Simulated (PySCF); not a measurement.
# PdBr₅ (-3): ligand-field states

Wanted: ligand-field states for PdBr₅ (-3).

Computed with PySCF 2.14.0 and routines of our own; the level stands in each step. Atoms count from 0.

## Step 1: The system as given

6 atoms, charge -3, states of the metal's open shell are computed; geometry from: model geometry, bond lengths from ionic radii.

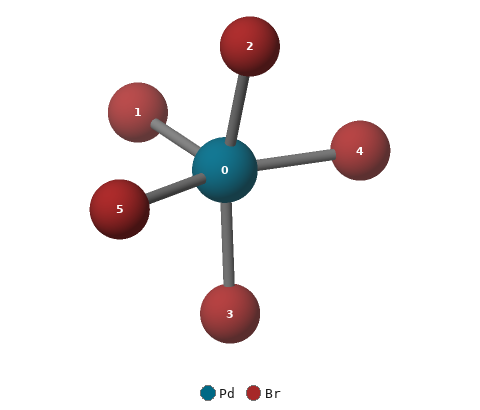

The starting geometry (palladium blue, bromine red); sticks join atoms by distance alone.

## Step 2: Ligand-field states: state-averaged CASSCF in water

Job settings and geometry (Å):

```
{"job": {"kind": "lf", "basis": {"metal": "x2c-TZVPall", "ligand": "x2c-SVPall"}, "nevpt": true, "solvent": "water"}, "charge": -3, "metal": "Pd", "open_shell": "d8"}
Pd     0.000000     0.000000     0.000000
Br     0.000000     0.000000     2.660000
Br     2.619589     0.000000    -0.461904
Br    -2.619589     0.000000    -0.461904
Br     0.000000     2.619589    -0.461904
Br    -0.000000    -2.619589    -0.461904
```

Method: state-averaged CASSCF of the metal d shell, SC-NEVPT2 on the averaged canonical orbitals, state-interaction spin-orbit coupling.

On the command line:

```sh
$ OMP_NUM_THREADS=1 python lf_run.py task.json out
```

This one command runs all jobs of the session in turn.

The program printed:

```text
basis functions 223, electrons 224, active (8e, 5o)
stage 1: DIIS on the effective Fock matrix, level shift 0.30
cycle   1  E = -18059.5651575406  dE = -1.806e+04  max|g| = 1.696e+00
cycle   2  E = -18062.3446689820  dE = -2.780e+00  max|g| = 1.390e+00
cycle   3  E = -18063.1244177576  dE = -7.797e-01  max|g| = 6.801e-01
cycle   4  E = -18063.3344466154  dE = -2.100e-01  max|g| = 6.756e-02
cycle   5  E = -18063.3526250975  dE = -1.818e-02  max|g| = 6.358e-02
cycle   6  E = -18063.3560960978  dE = -3.471e-03  max|g| = 4.667e-02
cycle   7  E = -18063.3573029632  dE = -1.207e-03  max|g| = 1.826e-02
cycle   8  E = -18063.3569973320  dE =  3.056e-04  max|g| = 1.803e-02
cycle   9  E = -18063.3552404280  dE =  1.757e-03  max|g| = 1.865e-02
cycle  10  E = -18063.3498258824  dE =  5.415e-03  max|g| = 2.628e-02
cycle  11  E = -18063.3216313650  dE =  2.819e-02  max|g| = 6.856e-02
cycle  12  E = -18063.2464645401  dE =  7.517e-02  max|g| = 1.498e-01
cycle  13  E = -18063.1788990572  dE =  6.757e-02  max|g| = 2.079e-01
cycle  14  E = -18063.1376420186  dE =  4.126e-02  max|g| = 2.470e-01
cycle  15  E = -18063.1030492382  dE =  3.459e-02  max|g| = 2.611e-01
stage 2: quasi-Newton rotations from the point of smallest gradient
cycle  17  E = -18063.3590428722  dE = -2.046e-03  max|g| = 2.373e-02
cycle  18  E = -18063.3598128566  dE = -7.700e-04  max|g| = 9.275e-03
cycle  19  E = -18063.3598713805  dE = -5.852e-05  max|g| = 1.776e-03
cycle  20  E = -18063.3598745106  dE = -3.130e-06  max|g| = 2.432e-04
cycle  21  E = -18063.3598747537  dE = -2.431e-07  max|g| = 6.935e-05
cycle  22  E = -18063.3598747669  dE = -1.321e-08  max|g| = 2.364e-05
cycle  23  E = -18063.3598747683  dE = -1.361e-09  max|g| = 6.684e-06
converged average energy = -18063.3598747683

 mult deg   label        CASSCF/cm-1   NEVPT2/cm-1
   3   1   3B1                 0.0           0.0
   1   1   1A1              8561.7        4444.8
   3   2   3E               4443.7        7261.4
   1   1   1B1             11025.1        9452.8
   3   1   3A2              9290.9       13380.0
   3   1   3B2              9396.7       14880.3
   1   2   1E              15884.7       16898.2
   3   2   3E              12150.4       18629.4
   1   1   1A2             18973.3       19801.4
   1   1   1A1             22281.0       23241.5
   3   1   3A2             19487.9       23328.1
   1   1   1B2             20739.9       24768.4
   3   2   3E              22051.9       25576.9
   1   2   1E              24978.3       27806.0
   1   1   1B1             28413.8       33362.6
   1   1   1B2             29130.3       33882.0
   1   1   1A1             28521.3       33925.3
   1   2   1E              28778.4       33967.9
   1   1   1A1             51191.3       50379.5

spin-orbit levels / cm-1
      0.00  x1  3B1 0.96 3E 0.04
     52.34  x2  3B1 0.96
   4144.34  x1  1A1 0.84 3E 0.15
   6634.78  x1  3E 0.98
   6836.03  x1  3E 0.80 1A1 0.13 3A2 0.06
   7553.76  x1  3E 0.69 1B1 0.29
   7595.42  x2  3E 0.94
   8665.40  x1  3E 0.94 3B1 0.04
  10296.20  x1  1B1 0.67 3E 0.29
  13679.86  x2  3A2 0.87 3E 0.06 3B2 0.04
  13716.48  x1  3A2 0.82 3E 0.11
  14708.18  x1  3B2 0.83 3E 0.15
  14931.48  x2  3B2 0.86 3A2 0.06 3E 0.05
  16858.08  x2  1E 0.85 3E 0.08
  18522.50  x1  3E 0.85 1A2 0.13
  18550.18  x1  3E 0.75 1A1 0.09 3A2 0.09
  19500.89  x1  3E 0.98
  19706.29  x2  3E 0.77 3B2 0.09 3A2 0.06
  20271.63  x1  3E 0.81 3B2 0.14
  20594.20  x1  1A2 0.87 3E 0.13
  23176.30  x1  1B2 0.51 3E 0.48
  23654.08  x1  3A2 0.55 1A1 0.24 3E 0.10
  23962.26  x2  3A2 0.85 1E 0.05 3E 0.04
  24114.66  x1  1A1 0.59 3A2 0.38
  25632.85  x1  3E 0.98
  26172.47  x2  3E 0.93 3A2 0.04
  26545.61  x1  3E 1.00
  26612.12  x1  3E 0.86 1A1 0.08
  27671.97  x1  3E 0.50 1B2 0.48
  28588.26  x2  1E 0.94
```

Wall time 61 s (1 thread of Arm Neoverse V1, shared host); peak memory 0.73 GiB.

Warnings kept with the result: strongly covalent, metal-shell active space is small for this complex.

Key values:

```csv
quantity,value
spin-orbit constant ζ,1311 cm⁻¹
```

Powder susceptibility:

```csv
T (K),χT (cm³ K/mol),μ(eff)
2,0.081,0.81
5,0.203,1.27
10,0.406,1.80
20,0.785,2.51
30,1.050,2.90
50,1.288,3.21
75,1.382,3.32
100,1.417,3.37
150,1.445,3.40
200,1.459,3.42
250,1.468,3.43
300,1.477,3.44
```

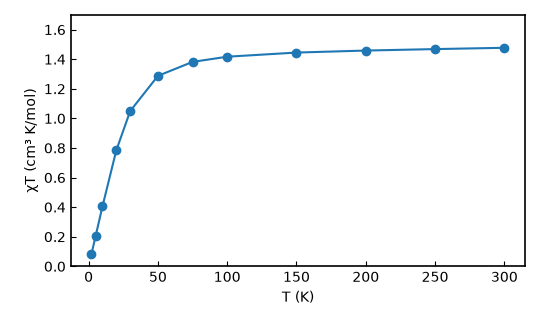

χT against temperature.

The fields below are evaluated on a grid from the run's orbitals.

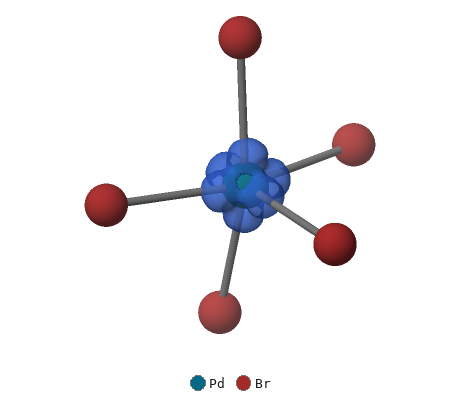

Spin density at ±0.4 e/Å³ (alpha excess blue, beta excess red).

In these pictures sticks join atoms by distance alone, so bonds to metals can be missing or extra.

## Step 3: Ligand-field states: state-averaged CASSCF (apical angle at 90°) in water

Job settings and geometry (Å):

```
{"job": {"kind": "lf", "basis": {"metal": "x2c-TZVPall", "ligand": "x2c-SVPall"}, "nevpt": true, "solvent": "water", "reuse": true}, "charge": -3, "metal": "Pd", "open_shell": "d8"}
Pd     0.000000     0.000000     0.000000
Br     0.000000     0.000000     2.660000
Br     2.660000     0.000000     0.000000
Br    -2.660000     0.000000     0.000000
Br     0.000000     2.660000     0.000000
Br    -0.000000    -2.660000     0.000000
```

Level: state-averaged CASSCF of the metal d shell, SC-NEVPT2 on the averaged canonical orbitals, state-interaction spin-orbit coupling.

The program printed:

```text
basis functions 223, electrons 224, active (8e, 5o)
start from the orbitals of the previous structure
stage 1: DIIS on the effective Fock matrix, level shift 0.30
cycle   1  E = -18060.9519315725  dE = -1.806e+04  max|g| = 1.218e+01
cycle   2  E = -18063.1134926893  dE = -2.162e+00  max|g| = 4.826e-01
cycle   3  E = -18063.2970036344  dE = -1.835e-01  max|g| = 1.612e-01
cycle   4  E = -18063.3261946806  dE = -2.919e-02  max|g| = 9.604e-02
cycle   5  E = -18063.3336026826  dE = -7.408e-03  max|g| = 4.505e-02
cycle   6  E = -18063.3207958233  dE =  1.281e-02  max|g| = 4.628e-02
cycle   7  E = -18063.3140252989  dE =  6.771e-03  max|g| = 4.737e-02
cycle   8  E = -18063.3185783298  dE = -4.553e-03  max|g| = 4.720e-02
cycle   9  E = -18063.3244620939  dE = -5.884e-03  max|g| = 4.792e-02
cycle  10  E = -18063.3300197991  dE = -5.558e-03  max|g| = 3.604e-02
cycle  11  E = -18063.3366632500  dE = -6.643e-03  max|g| = 2.704e-02
cycle  12  E = -18063.3412295390  dE = -4.566e-03  max|g| = 2.426e-02
cycle  13  E = -18063.3415609450  dE = -3.314e-04  max|g| = 2.080e-02
cycle  14  E = -18063.3413670438  dE =  1.939e-04  max|g| = 1.193e-02
cycle  15  E = -18063.3401315300  dE =  1.236e-03  max|g| = 1.821e-02
stage 2: quasi-Newton rotations from the point of smallest gradient
cycle  17  E = -18063.3438050393  dE = -2.438e-03  max|g| = 4.162e-03
cycle  18  E = -18063.3440570591  dE = -2.520e-04  max|g| = 3.408e-03
cycle  19  E = -18063.3440671039  dE = -1.004e-05  max|g| = 3.049e-03
cycle  20  E = -18063.3440735762  dE = -6.472e-06  max|g| = 2.109e-04
cycle  21  E = -18063.3440737297  dE = -1.535e-07  max|g| = 4.964e-05
cycle  22  E = -18063.3440737434  dE = -1.368e-08  max|g| = 1.644e-05
cycle  23  E = -18063.3440737441  dE = -7.858e-10  max|g| = 5.877e-06
converged average energy = -18063.3440737441

 mult deg   label        CASSCF/cm-1   NEVPT2/cm-1
   3   1   3B1                 0.0           0.0
   1   1   1A1              8825.6        5272.9
   1   1   1B1             10825.6        9275.9
   3   2   3E               5543.9        9540.3
   3   1   3A2             10288.3       14859.1
   3   1   3B2              9634.4       15260.4
   1   2   1E              17070.1       19248.5
   3   2   3E              13360.2       20660.1
   1   1   1A2             19443.6       20938.6
   1   1   1A1             22179.0       22656.0
   1   1   1B2             20844.0       25061.1
   3   1   3A2             21223.1       26854.6
   3   2   3E              23220.0       27751.2
   1   2   1E              25953.7       29446.4
   1   1   1A1             29803.1       36217.8
   1   2   1E              30317.6       36692.0
   1   1   1B1             30849.0       37438.3
   1   1   1B2             31414.1       37789.1
   1   1   1A1             52929.9       53526.5

spin-orbit levels / cm-1
      0.00  x1  3B1 0.97
     31.22  x2  3B1 0.98
   5053.82  x1  1A1 0.91 3E 0.07
   8490.74  x1  1B1 0.70 3E 0.27
   8851.30  x1  3E 0.98
   8893.63  x1  3E 0.87 3A2 0.07 1A1 0.06
   9736.99  x2  3E 0.94 3A2 0.04
  10778.05  x1  3E 0.96
  11333.49  x1  3E 0.71 1B1 0.26
  15042.94  x2  3A2 0.54 3B2 0.35 3E 0.07
  15208.99  x1  3B2 0.88 3E 0.09
  15239.05  x1  3A2 0.84 3E 0.09 3E 0.04
  15461.07  x2  3B2 0.58 3A2 0.39
  19158.86  x2  1E 0.85 3E 0.09
  20020.45  x1  3E 0.66 1A1 0.23 3A2 0.07
  20309.07  x1  3E 0.69 1A2 0.29
  21440.99  x1  3E 0.98
  21545.42  x2  3E 0.80 1E 0.07 3B2 0.05
  21848.76  x1  1A2 0.71 3E 0.29
  22013.67  x1  3E 0.87 3B2 0.09
  23806.96  x1  1A1 0.74 3E 0.21
  24158.94  x1  1B2 0.70 3E 0.29
  27161.12  x2  3A2 0.73 1E 0.10 3E 0.09
  27189.91  x1  3A2 0.86 3E 0.11
  27767.21  x1  3E 0.99
  28362.46  x2  3E 0.85 3A2 0.14
  28622.72  x1  3E 1.00
  28665.84  x1  3E 0.84 3A2 0.11
  29037.71  x1  3E 0.69 1B2 0.29
  30254.14  x2  1E 0.89 3A2 0.07
```

It took 52 s on 1 thread of Arm Neoverse V1, shared host; peak memory 0.72 GiB.

Warnings kept with the result: strongly covalent, metal-shell active space is small for this complex.

From this job:

```csv
quantity,value
spin-orbit constant ζ,1319 cm⁻¹
```

Powder susceptibility:

```csv
T (K),χT (cm³ K/mol),μ(eff)
2,0.127,1.01
20,1.043,2.89
100,1.365,3.30
300,1.400,3.35
```

## Step 4: Ligand-field states: state-averaged CASSCF (apical angle at 95°) in water

Job settings and geometry (Å):

```
{"job": {"kind": "lf", "basis": {"metal": "x2c-TZVPall", "ligand": "x2c-SVPall"}, "nevpt": true, "solvent": "water", "reuse": true}, "charge": -3, "metal": "Pd", "open_shell": "d8"}
Pd     0.000000     0.000000     0.000000
Br     0.000000     0.000000     2.660000
Br     2.649878     0.000000    -0.231834
Br    -2.649878     0.000000    -0.231834
Br     0.000000     2.649878    -0.231834
Br    -0.000000    -2.649878    -0.231834
```

Level: state-averaged CASSCF of the metal d shell, SC-NEVPT2 on the averaged canonical orbitals, state-interaction spin-orbit coupling.

The program printed:

```text
basis functions 223, electrons 224, active (8e, 5o)
start from the orbitals of the previous structure
stage 1: DIIS on the effective Fock matrix, level shift 0.30
cycle   1  E = -18062.5744735897  dE = -1.806e+04  max|g| = 6.492e+00
cycle   2  E = -18063.2829320353  dE = -7.085e-01  max|g| = 3.113e-01
cycle   3  E = -18063.3409639977  dE = -5.803e-02  max|g| = 1.027e-01
cycle   4  E = -18063.3504194715  dE = -9.455e-03  max|g| = 5.246e-02
cycle   5  E = -18063.3431939538  dE =  7.226e-03  max|g| = 3.698e-02
cycle   6  E = -18063.3189824184  dE =  2.421e-02  max|g| = 4.203e-02
cycle   7  E = -18063.2605368106  dE =  5.845e-02  max|g| = 1.162e-01
cycle   8  E = -18063.2180968494  dE =  4.244e-02  max|g| = 1.564e-01
cycle   9  E = -18063.1622873408  dE =  5.581e-02  max|g| = 2.289e-01
cycle  10  E = -18063.1073597815  dE =  5.493e-02  max|g| = 2.793e-01
cycle  11  E = -18063.0462382556  dE =  6.112e-02  max|g| = 3.192e-01
cycle  12  E = -18062.9688392315  dE =  7.740e-02  max|g| = 3.991e-01
cycle  13  E = -18062.8833092924  dE =  8.553e-02  max|g| = 4.364e-01
cycle  14  E = -18062.8222642067  dE =  6.105e-02  max|g| = 4.605e-01
cycle  15  E = -18062.7867391600  dE =  3.553e-02  max|g| = 4.927e-01
stage 2: quasi-Newton rotations from the point of smallest gradient
cycle  17  E = -18063.3527154745  dE = -9.522e-03  max|g| = 3.391e-02
cycle  18  E = -18063.3544291405  dE = -1.714e-03  max|g| = 3.268e-02
cycle  19  E = -18063.3553325269  dE = -9.034e-04  max|g| = 2.130e-03
cycle  20  E = -18063.3553483058  dE = -1.578e-05  max|g| = 1.031e-03
cycle  21  E = -18063.3553500549  dE = -1.749e-06  max|g| = 4.708e-04
cycle  22  E = -18063.3553502215  dE = -1.666e-07  max|g| = 6.288e-05
cycle  23  E = -18063.3553502379  dE = -1.639e-08  max|g| = 1.707e-05
cycle  24  E = -18063.3553502387  dE = -8.331e-10  max|g| = 5.228e-06
converged average energy = -18063.3553502387

 mult deg   label        CASSCF/cm-1   NEVPT2/cm-1
   3   1   3B1                 0.0           0.0
   1   1   1A1              8634.4        4756.4
   3   2   3E               5085.9        8516.4
   1   1   1B1             10925.4        9359.0
   3   1   3A2              9868.6       14118.2
   3   1   3B2              9595.1       15139.0
   1   2   1E              16570.0       18186.3
   3   2   3E              12928.0       19855.0
   1   1   1A2             19181.0       20306.6
   1   1   1A1             22348.1       23109.8
   1   1   1B2             20891.1       25008.3
   3   1   3A2             20530.0       25376.0
   3   2   3E              22817.4       26866.8
   1   2   1E              25685.5       28897.9
   1   1   1A1             29300.6       35213.1
   1   2   1E              29713.2       35510.2
   1   1   1B1             29927.2       35766.4
   1   1   1B2             30544.2       36171.9
   1   1   1A1             52258.7       52182.4

spin-orbit levels / cm-1
      0.00  x1  3B1 0.96 3E 0.03
     39.47  x2  3B1 0.97
   4524.75  x1  1A1 0.89 3E 0.09
   7847.21  x1  3E 0.98
   7934.68  x1  3E 0.86 1A1 0.07 3A2 0.07
   8200.18  x1  1B1 0.52 3E 0.45
   8767.24  x2  3E 0.94 3A2 0.03
   9826.39  x1  3E 0.95 3B1 0.03
  10743.14  x1  3E 0.53 1B1 0.44
  14408.37  x2  3A2 0.84 3B2 0.07 3E 0.05
  14499.25  x1  3A2 0.84 3E 0.09 3E 0.03
  15044.77  x1  3B2 0.86 3E 0.11
  15226.67  x2  3B2 0.85 3A2 0.09 3E 0.03
  18129.91  x2  1E 0.86 3E 0.08
  19488.46  x1  3E 0.73 1A1 0.15 3A2 0.07
  19577.86  x1  3E 0.73 1A2 0.24
  20668.66  x1  3E 0.98
  20799.51  x2  3E 0.80 3B2 0.06 1E 0.06
  21192.78  x1  1A2 0.75 3E 0.25
  21310.48  x1  3E 0.85 3B2 0.11
  23843.50  x1  1B2 0.62 3E 0.37
  24006.60  x1  1A1 0.80 3E 0.14 3E 0.05
  25798.85  x1  3A2 0.90 3E 0.06
  25842.06  x2  3A2 0.81 1E 0.06 1E 0.05
  26892.61  x1  3E 0.98
  27451.58  x2  3E 0.90 3A2 0.08
  27778.72  x1  3E 1.00
  27811.00  x1  3E 0.88 3A2 0.06 1A1 0.04
  28453.71  x1  3E 0.62 1B2 0.36
  29676.70  x2  1E 0.92 3A2 0.04
```

Wall time 53 s (1 thread of Arm Neoverse V1, shared host); peak memory 0.72 GiB.

Warnings kept with the result: strongly covalent, metal-shell active space is small for this complex.

In short:

```csv
quantity,value
spin-orbit constant ζ,1315 cm⁻¹
```

Powder susceptibility:

```csv
T (K),χT (cm³ K/mol),μ(eff)
2,0.103,0.91
20,0.934,2.73
100,1.387,3.33
300,1.430,3.38
```

(Continued in part 2 of 2.)
